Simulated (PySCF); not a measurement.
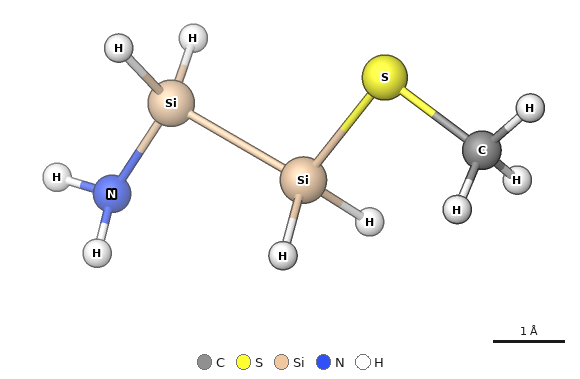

Starting structure of CH$_{9}$NSSi$_{2}$. Style: ball-and-stick. Shown at a tilt.

The start comes from GFN2-xTB. Its atoms were then displaced at random by about 0.01 Å.

These are results of PBE0-D3(BJ)/def2-SVP geometry optimisation, gas phase in PySCF, not measurements.

```xyz
14

C    -3.1176   -0.1359   -0.0655
S    -1.6987   -0.9003    0.6964
Si   -0.1424    0.2451   -0.2378
Si    1.9173   -0.6097    0.4788
N     3.0226    0.4416   -0.2686
H    -3.1709    0.9456    0.1979
H    -3.0731   -0.2246   -1.1481
H    -4.0015   -0.6128    0.3077
H    -0.4291    1.6486    0.1450
H    -0.4303    0.1734   -1.6533
H     1.9921   -0.7180    1.9580
H     2.2353   -1.9258   -0.0568
H     2.9049    1.4538   -0.1437
H     3.9844    0.2038   -0.2177
```

Predict the outcome.

The atom that moves furthest after the best rigid fit is H13 (0.22 Å). By element the largest moves are H 0.22 Å, N 0.14 Å, C 0.09 Å, Si 0.07 Å, S 0.04 Å. Among the contacts that change: Si3–H10 1.446 → 1.499 Å, C1–S2 1.783 → 1.822 Å, Si4–H12 1.456 → 1.495 Å, Si4–N5 1.699 → 1.736 Å. Bond angles that change, for instance: S2–Si3–H9 104.6° → 110.7°, Si4–Si3–H10 117.2° → 111.3°, Si4–Si3–H9 115.9° → 110.5°. Over 7 geometry steps the energy falls by 0.233 eV. Cost: 53 s on 1 thread of Arm Neoverse V1, with other jobs on the host.

Final geometry:

```xyz
14

C    -3.1880   -0.1441   -0.0115
S    -1.6845   -0.8682    0.7191
Si   -0.1676    0.2491   -0.3066
Si    1.9028   -0.5737    0.4244
N     3.1212    0.5016   -0.1870
H    -3.2646    0.9289    0.2149
H    -3.2171   -0.2969   -1.0998
H    -4.0439   -0.6633    0.4415
H    -0.2899    1.7145   -0.0014
H    -0.3165    0.1088   -1.7916
H     1.8398   -0.7430    1.9173
H     2.1555   -1.9266   -0.1585
H     3.0544    1.4924    0.0180
H     4.0915    0.2053   -0.1867
```

After the run, drawn alike:

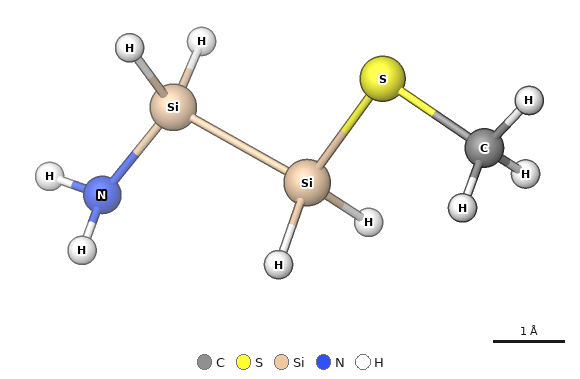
